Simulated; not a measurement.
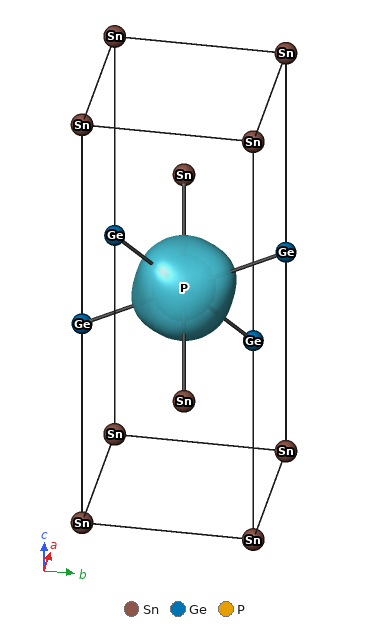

The picture shows: Sn3GeP. Isosurface of the electron localisation function at 0.7 (cyan), seen at an oblique angle. Only the valence region is drawn (cores and ρ < 0.01 e/Å³ removed). Sticks mark near contacts.

Space group P4/mmm; a generated structure, not necessarily the stable one; computed without spin polarisation.

All numbers below come from an electronic-structure code, DFT PBE, scalar-relativistic, plane waves, PAW.

Core electrons are frozen (PAW), and the valence fields are smoothed inside the atomic spheres.

```
Sn Ge P
1.0
     3.62355    0.00000    0.00000
     0.00000    3.62355    0.00000
     0.00000    0.00000    9.65237
Sn Ge P
3 1 1
Direct
  0.50000 0.50000 0.78467
  0.50000 0.50000 0.21533
  0.00000 0.00000 0.00000
  0.00000 0.00000 0.50000
  0.50000 0.50000 0.50000
```

> Describe the localisation domains.

At this value the surface marks out one region wrapped around P (its valence shell), counted in one cell of 5 atoms. Regions shared between cells count once.

Values along some short contacts:
Ge–P (2.56 Å): the ELF peaks at about 0.85 in the valence shell of P, 0.8 Å from its nucleus, and is about 0.65 at the midpoint. Sn–P (2.75 Å): the ELF peaks at about 0.85 in the valence shell of P, 0.8 Å from its nucleus, and is about 0.50 at the midpoint.

Timing: the PBE cell relaxation behind this (5 atoms in its input) took 79 s (wall time) on one thread of Intel Xeon 6975P-C (Granite Rapids), with a peak memory of 0.57 GiB. Launch command: `dft run input.yaml --threads 1 --pin off --max-ram 2560MiB --backend cpu --events-out ev --progress --plain --runs-dir out`. The host was shared, and the program was a development build.
